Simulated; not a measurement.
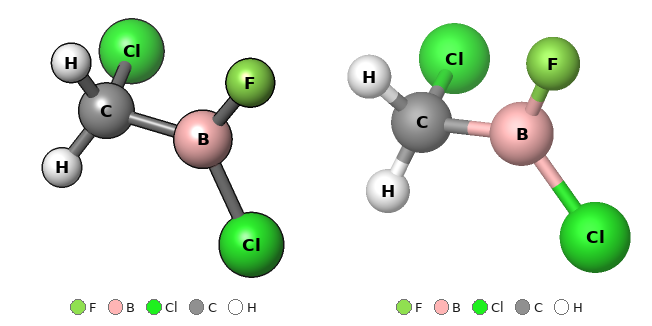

Two views of one molecule.

Count the atoms of each element.

Answer. CH₂BCl₂F, 7 atoms: 1 carbon, 2 hydrogen, 1 boron, 2 chlorine and 1 fluorine.

How many atoms are distinct by symmetry?

Answer. 7: 1 F, 1 B, 1 Cl, 1 C, 1 Cl, 1 H, 1 H.

Which point group does it belong to?

Answer. C1.

More results for the same structure follow; atom numbers are the same in all pictures, views and colours differ. Computed geometry: PBE0-D4/def2-TZVP optimisation.

Shape

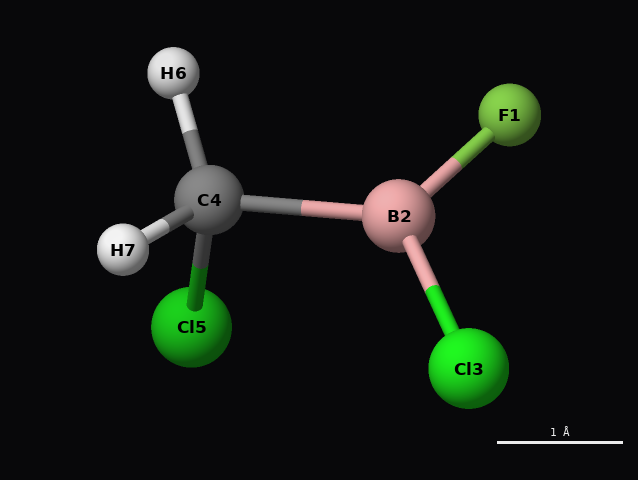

The atoms are numbered.

How are the neighbours of atom 2 arranged?

Answer. B2 has 3 neighbours (F1 at 1.32, Cl3 at 1.75, C4 at 1.57 Å); the arrangement is trigonal planar.

Describe the coordination of atom 4.

Answer. C4 has 4 neighbours (B2 at 1.57, Cl5 at 1.79, H6 at 1.09, H7 at 1.09 Å); the arrangement is tetrahedral.

What is the dihedral angle Cl3–B2–C4–Cl5?

Answer. 92° in size, that is about perpendicular.

Levels of theory compared

Program: an electronic-structure code.

At this fixed geometry, give HOMO–LUMO gap (eV), HOMO energy (eV) at these levels: BHLYP-D4/def2-TZVPP; BLYP-D4/def2-TZVPP; CAM-B3LYP-D4/def2-TZVPP; SPW92 (LDA)/def2-TZVPP; revPBE-D4/def2-TZVPP; ωB97M-V/def2-TZVPP.

```
                  level  HOMO–LUMO gap (eV)  HOMO energy (eV)
    BHLYP-D4/def2-TZVPP                9.69             −9.95
     BLYP-D4/def2-TZVPP                4.90             −7.09
CAM-B3LYP-D4/def2-TZVPP                9.84            −10.04
 SPW92 (LDA)/def2-TZVPP                4.73             −7.36
   revPBE-D4/def2-TZVPP                4.95             −7.17
     ωB97M-V/def2-TZVPP               11.66            −10.90
```

Vibrations

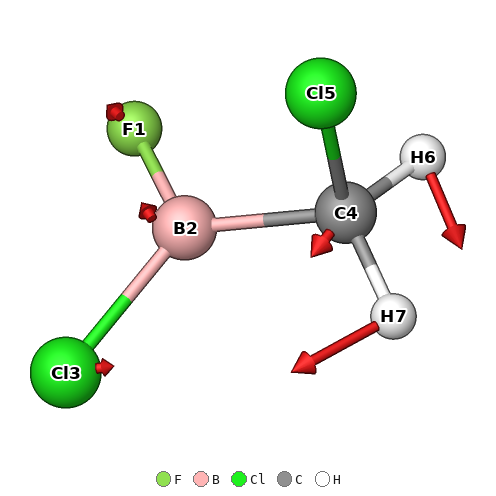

The arrows show one normal mode. Harmonic vibrations computed with RKS PBE0-D4/def2-TZVP at a stationary point of the same level.

Estimate its harmonic wavenumber.

Answer. 284 cm⁻¹; it is mode 3 of 15 counted from the lowest.

Dipole moment

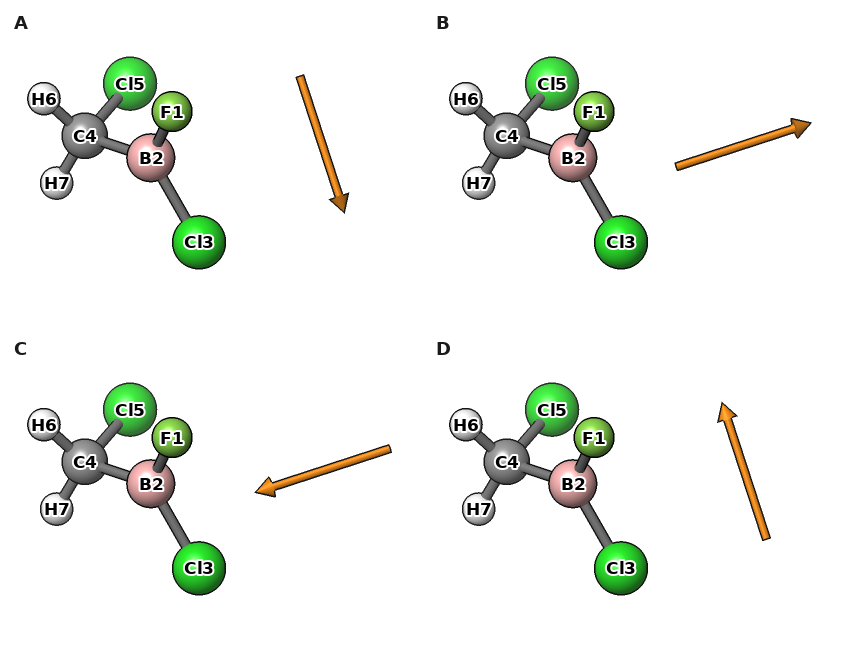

The same molecule four times, each with an arrow. Method: RKS r2SCAN-D4/def2-TZVPP.

Which arrow points along the dipole moment, from the negative to the positive end?

Answer. C. The dipole moment is 1.79 D; it points from the side of F1, Cl3, Cl5 to the side of H6, H7 (the outermost atoms at the two ends).

Cost: 9 timed runs behind this (inputs of 7 atoms) took 1.6 s to 2.5 min of wall time each (median 7.5 s), on 2 threads of Arm Neoverse V1. Of these: BLYP-D4/def2-TZVPP single point, 2.8 s; revPBE-D4/def2-TZVPP single point, 3.7 s; r2SCAN-D4/def2-TZVPP single point, 7.5 s; CAM-B3LYP-D4/def2-TZVPP single point, 8 s; PBE0-D4/def2-TZVP relaxation, 40 s; PBE0-D4/def2-TZVP vibrational analysis, 2.5 min. Launch command: `dft run in.yaml --threads 2 --pin off --events-out ev --progress --plain --max-ram 4352MiB`. The times give a sense of scale, and aren't a controlled comparison. The hosts were shared with other jobs. The program was a development build.
